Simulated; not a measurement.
# RbTlSe: a trial structure relaxed

Aim: relax RbTlSe from this start, LaSF type (P4/nmm, No. 129), and see where it ends.

Program: an electronic-structure code. Level of theory: DFT PBE, scalar-relativistic, plane waves, PAW. These are calculated values, not measurements.

## (1) The structure to begin with

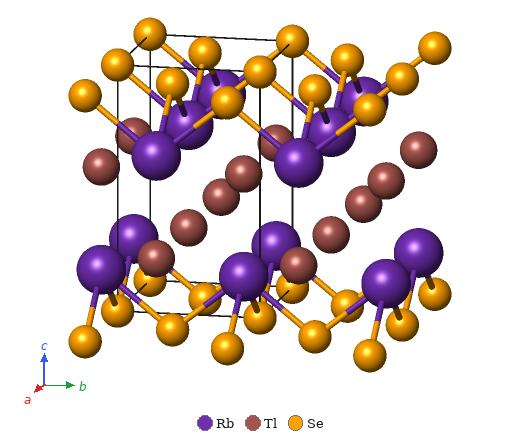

Start, viewed slightly off an axis; rubidium purple, thallium brown, selenium orange. 2×2×1 cells are drawn. Atoms on the faces are drawn again on the opposite ones.

As a file:

```
Rb Tl Se
1.0
     4.65487    0.00000    0.00000
     0.00000    4.65487    0.00000
     0.00000    0.00000    8.03085
Rb Tl Se
2 2 2
Cartesian
  2.3274 0.0000 1.8511
  0.0000 2.3274 6.1797
  2.3274 0.0000 5.2040
  0.0000 2.3274 2.8269
  0.0000 0.0000 0.0000
  2.3274 2.3274 0.0000
```

This is candidate A: LaSF type (P4/nmm, No. 129).

## (2) A first look at the start (candidate A)

Input file input.yaml:

```yaml
crystal:
  lattice:
    - [4.6548669445, 0.0, 0.0]
    - [0.0, 4.6548669445, 0.0]
    - [0.0, 0.0, 8.0308495825]
  atoms:
    - { symbol: Rb, position: [0.5, 0.0, 0.2305] }
    - { symbol: Rb, position: [0.0, 0.5, 0.7695] }
    - { symbol: Tl, position: [0.5, 0.0, 0.648] }
    - { symbol: Tl, position: [0.0, 0.5, 0.352] }
    - { symbol: Se, position: [0.0, 0.0, 0.0] }
    - { symbol: Se, position: [0.5, 0.5, 0.0] }
basis:
  ecutwfc: 420
kpoints:
  mp_grid: { grid: [4, 4, 2] }
hamiltonian:
  xc: pbe
scf:
  occupations: { method: gaussian, width: 0.1 }
  lower_state_search: "off"
output:
  forces: true
  stress: true
  eigenvalues: true
```

Command:

```sh
dft run input.yaml --threads 1 --pin off --max-ram 2560MiB --backend cpu --events-out ev --progress --plain --runs-dir out
```

The log of the run (excerpt; [...] marks lines left out):

```text
[...]
SCF converged after 7 iterations
Free energy (F): -40360.455998 eV
[...]
E sigma→0 (E₀):  -40360.437592 eV
Entropy (-TS):   -0.036812 eV (-6.135 meV/atom)
Fermi energy:    8.499560 eV
[...]
--- Forces (eV/Å), atoms counted from 1 ---
  atom   1  Rb     0.00000000     0.00000000     1.04779315
  atom   2  Rb     0.00000000     0.00000000    -1.04779315
  atom   3  Tl     0.00000000     0.00000000     0.08302958
  atom   4  Tl     0.00000000     0.00000000    -0.08302958
  atom   5  Se     0.00000000     0.00000000     0.00000000
  atom   6  Se     0.00000000     0.00000000     0.00000000
[...]
--- Stress (GPa, compression-positive) ---
        8.969282       0.000000       0.000000
        0.000000       8.969282       0.000000
        0.000000       0.000000       4.964111
  P = ⅓ Tr σ = 7.6342 GPa (76.342 kbar)
--- Band table (eV; the first three rows and the last of 12) ---
[...]
```

Wall time 6.8 s (1 thread of Intel Xeon Platinum 8375C at 2.90GHz (Ice Lake), shared host); peak memory 0.49 GiB.

The probe gives pressure 7.6 GPa, largest force 1.05 eV/Å, gap on this mesh none (metal). With stress or forces this large, a rough relaxation on a coarse mesh goes ahead of the careful one.

(Continued in part 2 of 4.)
